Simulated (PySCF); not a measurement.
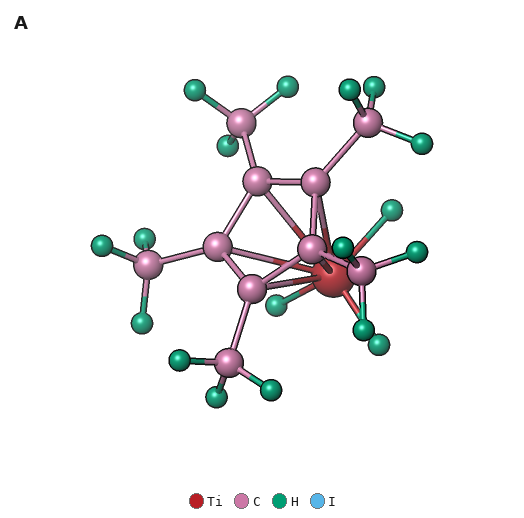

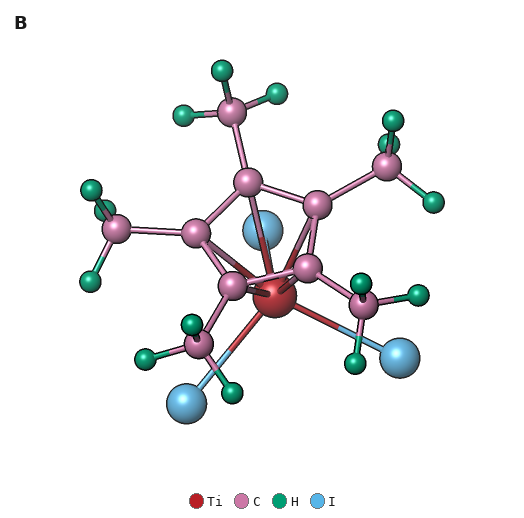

Two related species, optimised with PBE0-D3(BJ)/def2-SVP; properties computed with PySCF 2.14.0. Both: charge 0, singlet.

**What are A and B?**

A is TiCp*H3, B is TiCp*I3.

Compare them. With ωB97X-D/def2-SVPD: dipole moment (D), HOMO–LUMO gap (eV), HOMO energy (Kohn–Sham orbital) (eV), lowest vertical singlet excitation (eV), mean static polarisability (bohr³). With PBE0-D3(BJ)/def2-SVP: mean Ti–C length (Å).

| quantity | A | B |
| --- | --- | --- |
| dipole moment (D) | 2.80 | 6.34 |
| HOMO–LUMO gap (eV) | 8.75 | 7.17 |
| HOMO energy (Kohn–Sham orbital) (eV) | −8.61 | −8.41 |
| lowest vertical singlet excitation (eV) | 3.49 | 2.68 |
| mean static polarisability (bohr³) | 154.4 | 260.7 |
| mean Ti–C length (Å) | 2.315 | 2.345 |

Each is one conformer, and no frequency run is at hand to confirm it as a minimum.

Time and hardware: 4 timed runs behind this (inputs of 29 atoms) needed 2.6 to 13 min of wall time each, on 2 threads of AMD EPYC 9R45 or Intel Xeon Platinum 8488C. The hosts were shared with other jobs, which can slow a run.
